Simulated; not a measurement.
## Single-point calculation, with input and output: Zn$_{4}$CO$_{5}$ (charge +1)

System: Zn$_{4}$CO$_{5}$ (slab, 10 atoms in the cell, total charge +1).
Method: DFT, PBE, dispersion d3bj, plane waves, PAW, PAW set soft_1.

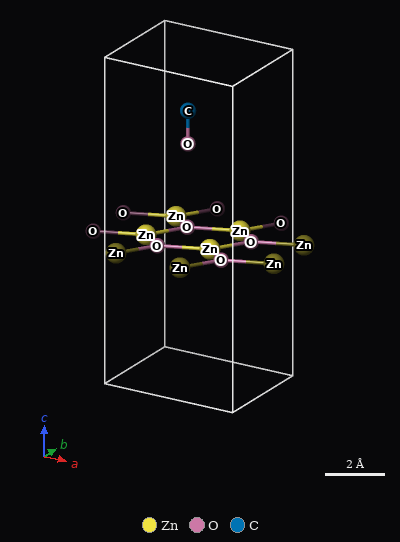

Fig. 1: The input geometry (ball-and-stick view of the cell of the calculation, with the vacuum cut short, seen slightly off an axis; neighbours outside the cell are drawn fainter). An atom can appear more than once, as a periodic image. Near neighbours in the periodic cell (some may lie outside the picture): Zn has 3 O at 1.89 Å; O has 3 Zn at 1.89 Å; O has 1 C at 1.15 Å; C has 1 O at 1.15 Å.

The input:
```yaml
crystal:
  lattice:
    - [6.5437015324, 0.0, 0.0]
    - [-3.2718507662, 5.6670117618, 0.0]
    - [0.0, 0.0, 18.35]
  atoms:
    - { symbol: Zn, position: [0.1666666667, 0.3333333333, 0.2179836512] }
    - { symbol: Zn, position: [0.1666666667, 0.8333333333, 0.2179836512] }
    - { symbol: Zn, position: [0.6666666667, 0.3333333333, 0.2179836512] }
    - { symbol: Zn, position: [0.6666666667, 0.8333333333, 0.2179836512] }
    - { symbol: O, position: [0.3333333333, 0.1666666667, 0.2179836512] }
    - { symbol: O, position: [0.3333333333, 0.6666666667, 0.2179836512] }
    - { symbol: O, position: [0.8333333333, 0.1666666667, 0.2179836512] }
    - { symbol: O, position: [0.8333333333, 0.6666666667, 0.2179836512] }
    - { symbol: O, position: [0.4166666667, 0.5, 0.3923705722] }
    - { symbol: C, position: [0.4166666667, 0.5, 0.4550408719] }
  symmetry: { detect: false }
kpoints:
  mp_grid: { grid: [6, 6, 1] }
hamiltonian:
  xc: pbe
  pseudopotentials: { kind: paw, paw: { folder: soft_1 } }
  dispersion: d3bj
scf:
  occupations: { method: tetrahedron_uncorrected }
output:
  forces: true
  eigenvalues: true
efield:
  axis: 3
  dipole_correction: true
  ramp_width: 0.04
total_charge: 1
```

Hardware: 1 thread of Arm Neoverse V2, 24 GiB of memory available, shared host.

Launch command:
```bash
dft run input.yaml --threads 1 --pin off --max-ram 3072MiB --backend cpu --events-out ev --progress --plain --runs-dir out
```

What the program printed:
```
Error: efield: with total_charge ≠ 0 without external_charges — the saw-weighted dipole of a charged cell depends on the ramp position (the isolated-slab reference a dipole correction restores does not exist for a charged slab), so the field energy is ill-defined under the jellium convention; neutralise the cell or drop the efield: block, which crystal.periodic lets a charged slab do
```

What the run reported:

| quantity | value |
| --- | --- |
| outcome | refused by the program |

What went wrong:

Settings chosen away from the usual ones: scf.occupations.width removed; scf.occupations.method set to tetrahedron_uncorrected (from gaussian); total_charge set to 1; crystal.symmetry set to {"detect": false}; basis.ecutwfc removed. The program refused the input: “efield: with total_charge ≠ 0 without external_charges — the saw-weighted dipole of a charged cell depends on the ramp position (the isolated-slab reference a dipole correction restores does not exist for a charged slab), so the field energy is ill-defined under the jellium convention …”

Cost: the run behind this (10 atoms in its input) lasted 0.02 s of wall time on one thread of Arm Neoverse V2. The machine was shared with other jobs. The program was a development build.
